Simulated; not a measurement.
## Single-point calculation of Cu$_{32}$I$_{33}$ (charge +1) (part 1 of 2)

- system: Cu$_{32}$I$_{33}$ (defect cell, 65 atoms in the cell, total charge +1)
- method: DFT, r2SCAN, PAW, plane waves

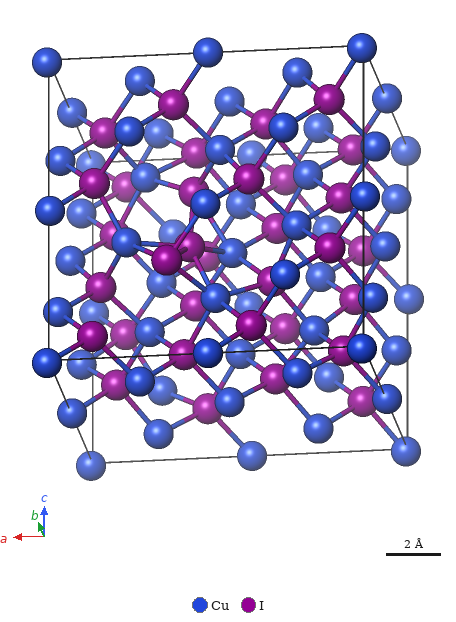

**Figure 1.** The structure (ball-and-stick view of the cell of the calculation, seen at an oblique angle).

**Summary**

| quantity | value |
| --- | --- |
| outcome | converged |
| electrons treated | 1168 |
| free energy | −460642.3660 eV |
| Fermi energy | 9.170 eV |
| largest force (length of the vector) | 0.127 eV/Å |
| hardware | 1 × NVIDIA H100 80GB HBM3, 11 threads of AMD EPYC, 170 GiB of memory available, shared host |
| wall time | 22 s (CPU time 62 s) |
| peak memory | 4.5 GiB |

**Notes**

Warnings of the run: some starting moments were not kept; the state was not tested for a lower one. The k-point mesh is coarse for a cell of this size, so the results may not be converged.

**The input**
```yaml
crystal:
  lattice:
    - [11.881670, 0.000000, 0.000000]
    - [0.000000, 11.881670, 0.000000]
    - [0.000000, 0.000000, 11.881670]
  atoms:
    - { symbol: Cu, position: [0.005232, 0.998755, 0.992225] }
    - { symbol: Cu, position: [0.995792, 0.996824, 0.498729] }
    - { symbol: Cu, position: [0.996048, 0.492887, 0.997390] }
    - { symbol: Cu, position: [0.000847, 0.499425, 0.502948] }
    - { symbol: Cu, position: [0.494647, 0.993133, 0.002600] }
    - { symbol: Cu, position: [0.501813, 0.002490, 0.496608] }
    - { symbol: Cu, position: [0.495315, 0.498017, 0.008818] }
    - { symbol: Cu, position: [0.486604, 0.499733, 0.503959], spin: 0.333 }
    - { symbol: Cu, position: [0.248719, 0.243379, 0.996044] }
    - { symbol: Cu, position: [0.241794, 0.243246, 0.499864] }
    - { symbol: Cu, position: [0.244619, 0.751880, 0.006415] }
    - { symbol: Cu, position: [0.247685, 0.746912, 0.500264] }
    - { symbol: Cu, position: [0.756447, 0.241852, 0.002865] }
    - { symbol: Cu, position: [0.746057, 0.250852, 0.502319] }
    - { symbol: Cu, position: [0.745409, 0.748244, 0.003689] }
    - { symbol: Cu, position: [0.782298, 0.791498, 0.453855] }
    - { symbol: Cu, position: [0.249560, 0.998052, 0.250464] }
    - { symbol: Cu, position: [0.255561, 0.989687, 0.742506] }
    - { symbol: Cu, position: [0.228456, 0.485530, 0.238782] }
    - { symbol: Cu, position: [0.246865, 0.496376, 0.753862] }
    - { symbol: Cu, position: [0.774424, 0.031485, 0.219925] }
    - { symbol: Cu, position: [0.743763, 0.997474, 0.750316] }
    - { symbol: Cu, position: [0.748908, 0.499035, 0.253743] }
    - { symbol: Cu, position: [0.766226, 0.472311, 0.777553] }
    - { symbol: Cu, position: [0.000331, 0.246059, 0.243691] }
    - { symbol: Cu, position: [0.001412, 0.242759, 0.748108] }
    - { symbol: Cu, position: [0.004041, 0.755434, 0.244752] }
    - { symbol: Cu, position: [0.997824, 0.746557, 0.750768] }
    - { symbol: Cu, position: [0.495462, 0.251319, 0.253243] }
    - { symbol: Cu, position: [0.494629, 0.248818, 0.752544] }
    - { symbol: Cu, position: [0.505021, 0.750507, 0.269606] }
    - { symbol: Cu, position: [0.491350, 0.743356, 0.764042] }
    - { symbol: I, position: [0.124540, 0.119830, 0.122838] }
    - { symbol: I, position: [0.123731, 0.115341, 0.625310] }
    - { symbol: I, position: [0.116352, 0.622206, 0.118811] }
    - { symbol: I, position: [0.123577, 0.622566, 0.627971] }
    - { symbol: I, position: [0.616017, 0.130244, 0.118592] }
    - { symbol: I, position: [0.622000, 0.125462, 0.626847] }
    - { symbol: I, position: [0.621951, 0.623984, 0.129717] }
    - { symbol: I, position: [0.598144, 0.570594, 0.687504], spin: 0.333 }
    - { symbol: I, position: [0.367581, 0.368263, 0.124525] }
    - { symbol: I, position: [0.363625, 0.366152, 0.625904], spin: 0.333 }
    - { symbol: I, position: [0.374736, 0.868274, 0.131746] }
    - { symbol: I, position: [0.382940, 0.866156, 0.620118] }
    - { symbol: I, position: [0.871767, 0.372614, 0.126415] }
    - { symbol: I, position: [0.876575, 0.370159, 0.625997] }
    - { symbol: I, position: [0.878314, 0.875719, 0.116740] }
    - { symbol: I, position: [0.872266, 0.873647, 0.626128] }
    - { symbol: I, position: [0.370712, 0.123986, 0.375242] }
    - { symbol: I, position: [0.371869, 0.116505, 0.873000] }
    - { symbol: I, position: [0.344102, 0.609755, 0.365014], spin: 0.333 }
    - { symbol: I, position: [0.363530, 0.619352, 0.886578] }
    - { symbol: I, position: [0.876744, 0.130159, 0.377598] }
    - { symbol: I, position: [0.873644, 0.119618, 0.871734] }
    - { symbol: I, position: [0.886790, 0.622581, 0.366309] }
    - { symbol: I, position: [0.873383, 0.624805, 0.879101] }
    - { symbol: I, position: [0.116249, 0.366733, 0.376987] }
    - { symbol: I, position: [0.121033, 0.368197, 0.874681] }
    - { symbol: I, position: [0.123872, 0.874749, 0.375642] }
    - { symbol: I, position: [0.126960, 0.870904, 0.870496] }
    - { symbol: I, position: [0.620624, 0.373970, 0.377218], spin: 0.333 }
    - { symbol: I, position: [0.619041, 0.362138, 0.889787] }
    - { symbol: I, position: [0.635914, 0.919755, 0.343988] }
    - { symbol: I, position: [0.621558, 0.871673, 0.876686] }
    - { symbol: I, position: [0.595594, 0.690735, 0.464728], spin: 0.333 }
  symmetry: { detect: false }
kpoints:
  mp_grid: { grid: [1, 1, 1], shift: [0.25, 0.25, 0.25] }
hamiltonian:
  xc: r2scan
total_charge: 1
magnetization:
  spin_polarized: true
scf:
  occupations: { method: fermi_dirac, width: 0.01 }
output:
  forces: true
  eigenvalues: true
  populations: true
  charged_corrections: { epsilon: 6.5 }
  eigenstates: { kpoints: [[0.25, 0.25, 0.25]], e_range: [-6.0, 6.0], localisation: true }
```

Launch command:
```bash
dft run in.yaml --threads 11 --pin off --max-ram 161500MiB --runs-dir r --events-out ev --progress --plain --backend cuda --devices 0, --max-vram 75GiB
```

**Log**
```
Pseudopotentials: kind: paw
Functional definition: r2SCAN
  parameter k0 = 0.174
  parameter k1 = 0.065
  parameter a1 = 4.9479
  exchange = r2scan_x(k0 = k0, k1 = k1, a1 = a1)
  correlation = r2scan_c
Crystal: 65 atoms, lattice volume = 1677.384 Å³
Basis set: ecut = 500 eV, 42691 PW (Γ), exchange–correlation on 360×360×360 points (64 copies of the dense FFT grid, shifted against one another)
Bands: 702, of which v1, the nominal top of the filled ones, is band 584 counted from 1 (583 counted from 0)
Symmetry: 1 space group operations
k-points: 1
Non-local potential: Cu, projectors of the file, l = 0: 3, l = 1: 2, l = 2: 3, l = 3: 1
Non-local potential: I, projectors of the file, l = 0: 2, l = 1: 2, l = 2: 2, l = 3: 2
PAW form: soft (Blöchl's): semilocal exchange-correlation on the pseudo side does not see the compensation charge
PAW frozen core: Cu, regenerated for the run's functional (the file was generated under x = pbe(κ = 0.804, μ = 0.2195149727645171), c = pbe(β = 0.06672455060314922))
PAW frozen core: I, regenerated for the run's functional (the file was generated under x = pbe(κ = 0.804, μ = 0.2195149727645171), c = pbe(β = 0.06672455060314922))
PAW one-centre angular grid: Cu, 590 points (default); XC on 160 Gauss nodes
PAW one-centre angular grid: I, 590 points (default); XC on 160 Gauss nodes
Initial density: superposition of atomic densities (chi_scale 0.1, normalization cell, long waves kept (reshape's long-wave potential 0.09 eV rms))
Starting moments: Σ|m| = 1.998 μB on 6 of 65 sites
Initial wavefunctions: pseudopotential atomic-orbital guess
Functional: x = r2scan, c = r2scan; τ floored in thin density (d = 2e-4 eV/Å³)
iter 1 solved again at ethr=1.12e-3 eV; its pass at ethr=3.10e-3 eV (dr2=1.31e1 eV) is discarded
SCF iter   1: F=—  HF=-460643.980128 eV  |F-HF|=—  |Δ(HF+E_count)|=         —  Δρ=1.48e-2 (↑1.48e-2 ↓1.23e-2)  dr2=1.33e1  dr2_τ=1.41e-2  dr2_m=5.69e-1  M=0.000 μB ∫|m|=0.239 μB  β_m=0.30  ethr=1.12e-3  ⟨swp⟩=3.0  Hψ=7214  notcnv=0
preconditioner: auto → Resta (q_TF=auto, 2.569 Å⁻¹)  ε∞=6.0  [insulator: Δε(μ)=0.835 eV  Ē_g=9.740 eV  σ=0.010 eV  W_gap=1.00  n_scr=460 (ndim 8)  ℏωp=21.9 eV  f_vac=0.121  D(μ)=0.00/eV (n_scr^D=0)  ε∞_Penn≈6.0]
spin=Collinear: Resta preconditioning applied to the charge; magnetization (m = ρ↑ − ρ↓) channel mixes plain (no charge-response kernel on spin).
SCF iter   2: F=—  HF=-460642.740880 eV  |F-HF|=—  |Δ(HF+E_count)|=    1.24e0  Δρ=1.07e-2 (↑1.07e-2 ↓9.02e-3)  dr2=5.88e0  dr2_τ=1.20e-2  dr2_m=2.90e-1  M=0.000 μB ∫|m|=0.196 μB  β_m=0.30  ethr=1.12e-3  ⟨swp⟩=6.0  Hψ=1719  notcnv=0  defer=2  κ⁻¹=1.0e0(r=1)
SCF iter   3: F=—  HF=-460642.175539 eV  |F-HF|=—  |Δ(HF+E_count)|=   5.65e-1  Δρ=5.76e-3 (↑5.76e-3 ↓4.91e-3)  dr2=1.30e0  dr2_τ=4.12e-3  dr2_m=1.48e-1  M=0.000 μB ∫|m|=0.165 μB  β_m=0.30  ethr=5.03e-4  ⟨swp⟩=3.0  Hψ=2536  notcnv=0  defer=228  κ⁻¹=2.0e-1(r=2)
SCF iter   4: F=—  HF=-460642.322821 eV  |F-HF|=—  |Δ(HF+E_count)|=   1.47e-1  Δρ=3.01e-3 (↑2.74e-3 ↓3.01e-3)  dr2=1.93e-1  dr2_τ=9.73e-4  dr2_m=7.59e-2  M=0.000 μB ∫|m|=0.143 μB  β_m=0.30  ethr=1.11e-4  ⟨swp⟩=6.0  Hψ=2112  notcnv=0  defer=228  κ⁻¹=4.0e-3(r=3)
SCF iter   5: F=—  HF=-460642.341352 eV  |F-HF|=—  |Δ(HF+E_count)|=   1.85e-2  Δρ=1.88e-3 (↑1.88e-3 ↓1.55e-3)  dr2=2.84e-2  dr2_τ=2.70e-4  dr2_m=3.94e-2  M=0.000 μB ∫|m|=0.118 μB  β_m=0.30  ethr=1.65e-5  ⟨swp⟩=5.0  Hψ=2555  notcnv=0  defer=225  κ⁻¹=3.0e-3(r=4)
SCF iter   6: F=—  HF=-460642.355725 eV  |F-HF|=—  |Δ(HF+E_count)|=   1.44e-2  Δρ=1.30e-3 (↑1.17e-3 ↓1.30e-3)  dr2=7.72e-3  dr2_τ=1.05e-4  dr2_m=2.12e-2  M=0.000 μB ∫|m|=0.096 μB  β_m=0.30  ethr=2.43e-6  ⟨swp⟩=2.0  Hψ=2357  notcnv=0  defer=225  κ⁻¹=7.5e-4(r=5)
SCF iter   7: F=—  HF=-460642.364274 eV  |F-HF|=—  |Δ(HF+E_count)|=   8.55e-3  Δρ=9.19e-4 (↑8.92e-4 ↓9.19e-4)  dr2=4.72e-3  dr2_τ=5.18e-5  dr2_m=1.13e-2  M=0.000 μB ∫|m|=0.080 μB  β_m=0.30  ethr=6.61e-7  ⟨swp⟩=2.0  Hψ=2154  notcnv=0  defer=225
Mixer restart at iter 7: flushing history
spin-set hold released at iteration 7 (site moments contracting): the magnetisation degrees of freedom join the quasi-Newton model from the next iteration; the mixer history was flushed
SCF iter   8: F=—  HF=-460642.362521 eV  |F-HF|=—  |Δ(HF+E_count)|=   1.75e-3  Δρ=7.12e-4 (↑6.36e-4 ↓7.12e-4)  dr2=3.33e-3  dr2_τ=3.16e-5  dr2_m=6.16e-3  M=0.000 μB ∫|m|=0.067 μB  β_m=0.30  ethr=4.04e-7  ⟨swp⟩=2.0  Hψ=1790  notcnv=0  defer=225  κ⁻¹=1.0e0(r=1)
SCF iter   9: F=—  HF=-460642.359664 eV  |F-HF|=—  |Δ(HF+E_count)|=   2.86e-3  Δρ=2.00e-4 (↑2.00e-4 ↓1.13e-4)  dr2=1.21e-3  dr2_τ=3.37e-6  dr2_m=1.80e-4  M=0.000 μB ∫|m|=0.031 μB  β_m=0.30  ethr=2.85e-7  ⟨swp⟩=2.0  Hψ=2230  notcnv=0  defer=225  κ⁻¹=4.7e-2(r=2)
SCF iter  10: F=—  HF=-460642.356567 eV  |F-HF|=—  |Δ(HF+E_count)|=   3.10e-3  Δρ=1.01e-4 (↑9.88e-5 ↓1.01e-4)  dr2=5.43e-4  dr2_τ=1.23e-6  dr2_m=8.39e-5  M=0.000 μB ∫|m|=0.023 μB  β_m=0.30  ethr=1.04e-7  ⟨swp⟩=2.0  Hψ=2314  notcnv=0  defer=225  κ⁻¹=8.7e-3(r=3)
SCF iter  11: F=—  HF=-460642.356388 eV  |F-HF|=—  |Δ(HF+E_count)|=   1.79e-4  Δρ=4.86e-5 (↑4.32e-5 ↓4.86e-5)  dr2=9.22e-5  dr2_τ=1.99e-7  dr2_m=1.44e-5  M=0.000 μB ∫|m|=0.011 μB  β_m=0.30  ethr=4.65e-8  ⟨swp⟩=2.0  Hψ=2187  notcnv=0  defer=225  κ⁻¹=6.0e-4(r=4)
SCF iter  12: F=—  HF=-460642.366021 eV  |F-HF|=—  |Δ(HF+E_count)|=   9.63e-3  Δρ=3.48e-5 (↑3.21e-5 ↓3.48e-5)  dr2=4.58e-5  dr2_τ=1.06e-7  dr2_m=4.10e-6  M=0.000 μB ∫|m|=0.007 μB  β_m=0.30  ethr=7.89e-9  ⟨swp⟩=2.0  Hψ=2424  notcnv=0  defer=225  κ⁻¹=6.0e-4(r=5)
SCF iter  13: F=—  HF=-460642.366044 eV  |F-HF|=—  |Δ(HF+E_count)|=   2.23e-5  Δρ=1.76e-5 (↑1.76e-5 ↓1.74e-5)  dr2=1.48e-5  dr2_τ=4.27e-8  dr2_m=6.31e-7  M=0.000 μB ∫|m|=0.004 μB  β_m=0.30  ethr=3.92e-9  ⟨swp⟩=2.0  Hψ=2313  notcnv=0  defer=225  κ⁻¹=9.8e-5(r=6)
SCF iter  14: F=—  HF=-460642.366046 eV  |F-HF|=—  |Δ(HF+E_count)|=   1.95e-6  Δρ=5.60e-6 (↑5.25e-6 ↓5.60e-6)  dr2=1.75e-6  dr2_τ=1.61e-8  dr2_m=1.03e-7  M=0.000 μB ∫|m|=0.002 μB  β_m=0.30  ethr=1.27e-9  ⟨swp⟩=2.0  Hψ=1759  notcnv=0  defer=225  κ⁻¹=5.7e-5(r=7)
SCF iter  15: F=—  HF=-460642.366045 eV  |F-HF|=—  |Δ(HF+E_count)|=   3.19e-7  Δρ=3.62e-6 (↑3.62e-6 ↓3.22e-6)  dr2=4.87e-7  dr2_τ=1.38e-9  dr2_m=5.12e-8  M=-0.000 μB ∫|m|=0.001 μB  β_m=0.30  ethr=1.50e-10  ⟨swp⟩=2.5  Hψ=2054  notcnv=0  defer=225  κ⁻¹=1.7e-5(r=8)
SCF iter  16: F=—  HF=-460642.366046 eV  |F-HF|=—  |Δ(HF+E_count)|=   3.85e-7  Δρ=3.34e-6 (↑3.34e-6 ↓3.26e-6)  dr2=3.69e-7  dr2_τ=8.93e-10  dr2_m=1.70e-8  M=-0.000 μB ∫|m|=0.001 μB  β_m=0.30  ethr=4.17e-11  ⟨swp⟩=2.0  Hψ=2347  notcnv=0  defer=225  κ⁻¹=1.1e-5(r=8)
SCF iter  17: F=—  HF=-460642.366046 eV  |F-HF|=—  |Δ(HF+E_count)|=   2.96e-7  Δρ=1.26e-6 (↑1.26e-6 ↓1.24e-6)  dr2=6.80e-8  dr2_τ=1.60e-10  dr2_m=7.74e-9  M=-0.000 μB ∫|m|=0.000 μB  β_m=0.30  ethr=8.56e-12  ⟨swp⟩=11.0  Hψ=8704  notcnv=0  κ⁻¹=2.6e-5(r=8)
SCF iter  18: F=—  HF=-460642.366046 eV  |F-HF|=—  |Δ(HF+E_count)|=   7.22e-9  Δρ=8.24e-7 (↑8.24e-7 ↓6.86e-7)  dr2=1.98e-8  dr2_τ=7.17e-11  dr2_m=6.11e-9  M=-0.000 μB ∫|m|=0.000 μB  β_m=0.30  ethr=5.82e-12  ⟨swp⟩=3.0  Hψ=3158  notcnv=0  κ⁻¹=1.9e-5(r=8)
SCF iter  19: F=—  HF=-460642.366046 eV  |F-HF|=—  |Δ(HF+E_count)|=   9.43e-9  Δρ=4.68e-7 (↑4.68e-7 ↓4.36e-7)  dr2=5.96e-9  dr2_τ=2.45e-11  dr2_m=1.97e-9  M=-0.000 μB ∫|m|=0.000 μB  β_m=0.30  ethr=1.70e-12  ⟨swp⟩=3.0  Hψ=3158  notcnv=0  κ⁻¹=1.2e-4(r=8)
SCF iter  20: F=-460642.366046 eV  HF=-460642.366046 eV  |F-HF|=1.92e-9  |Δ(HF+E_count)|=  2.33e-10  Δρ=2.68e-7 (↑2.67e-7 ↓2.68e-7)  dr2=2.53e-9  dr2_τ=1.18e-11  dr2_m=5.89e-10  M=-0.000 μB ∫|m|=0.000 μB  ethr=1.00e-12  ⟨swp⟩=3.0  Hψ=2646  notcnv=0
SCF 1 converged in 20 iterations: F = -460642.366046 eV  dr2 = 2.53e-9
  greatest PAW one-centre occupation: 1.000 electrons in one spin orbital (limit 2), on the Cu atom at site 22 (counted from 0), in its partial waves of l = 0
```

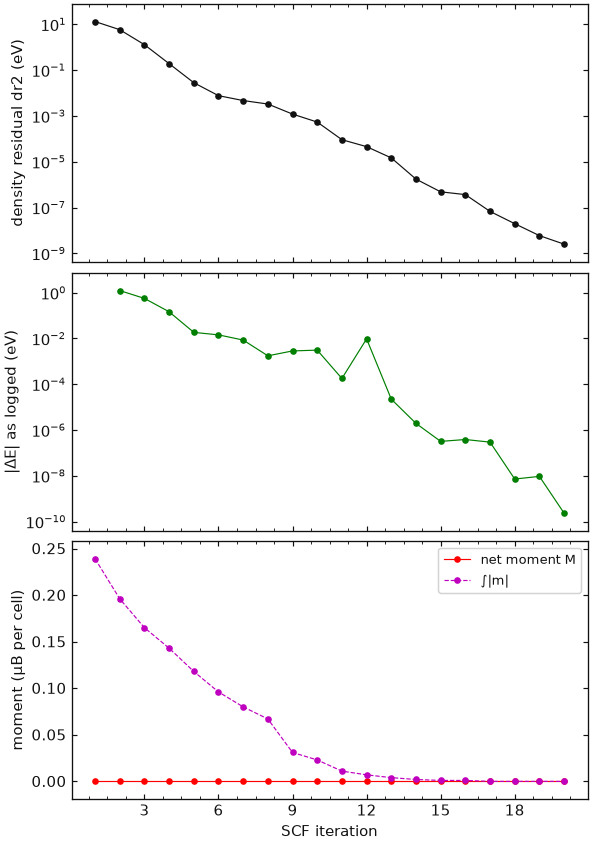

**Figure 2.** Convergence of the self-consistent field: density residual dr2, size of the energy change and magnetic moment against the SCF iteration. The residual falls at every step. The net moment stays at 0.0 μB per cell, and ∫|m| falls to zero.

```
WARN: the starting moments were not kept: the SCF closed with an absolute magnetisation of 8.0e-5 μB, where they sum to 1.998 μB in size (6 sites). That is at most 0.1 of that sum. Measured as dr2_m measures the in/out step, that magnetisation stands 5.4e-10 eV from none, at or under the dr2_threshold of 1.0e-7 eV: it is no larger than a step whose dr2_m would equal this threshold. The system may
this state was not tested for a lower state beside it, because the mixer in use, unlike msr1, does not test its closes by its own steps (another_mixer; see scf.mixing.algorithm and scf.lower_state_search)
NSCF: frozen V_eff on 1 k-points
SCF converged after 20 iterations
Magnetization: -0.0000 μB (584.0000 up, 584.0000 down)
Absolute magnetization: 0.0001 μB (∫|ρ↑−ρ↓|, with the PAW one-centre terms)
Spin contamination: 0.0000 ħ² per cell (⟨S²⟩ above its minimum at these occupations)
```
